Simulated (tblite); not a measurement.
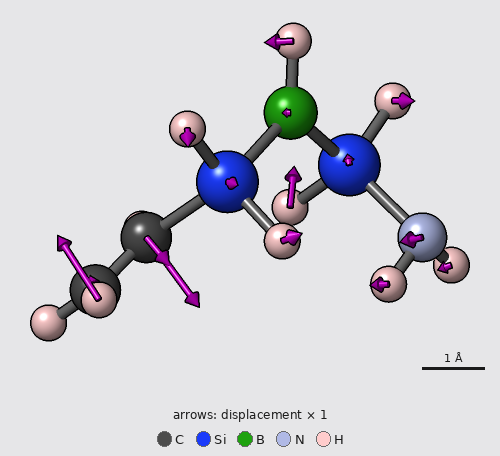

This is a relaxation of C₂H₁₀BNSi₂. The starting structure is drawn; purple arrows show the displacements, at their true length. The two geometries are superimposed by the best rigid fit.

Style: ball-and-stick. Shown from a free direction.

All numbers below come from tblite 0.8.0, GFN2-xTB geometry optimisation, gas phase. 

**Atoms of which element are displaced furthest, and by how much?**

Hydrogen: up to 1.73 Å, against 0.67 Å for carbon.

**What did the optimiser do to the structure, and how much energy did it gain?**

An H atom moves most after the best rigid fit: 1.73 Å. By element the largest moves are H 1.73 Å, C 0.67 Å, N 0.45 Å, Si 0.26 Å, B 0.15 Å. Among the contacts that change: C–Si 1.844 → 1.897 Å, N–Si 1.779 → 1.732 Å, H–N 1.047 → 1.007 Å, H–Si 1.466 → 1.490 Å. Bond angles that change, for instance: Si–N–H 107.1° → 119.4°, B–Si–H 108.8° → 118.3°, N–Si–H 109.5° → 101.9°. Among other motions, groups turn about C–Si by about 65°, B–Si by about 40°. After 184 geometry steps the energy has fallen by 39.7 kJ/mol.

Run time: a run of the GFN2-xTB geometry optimisation behind this (16 atoms in its input) needed 2 s (wall time) on one thread of Arm Neoverse N1, with a peak memory of 0.18 GiB. The host was shared with other jobs, which can slow a run.
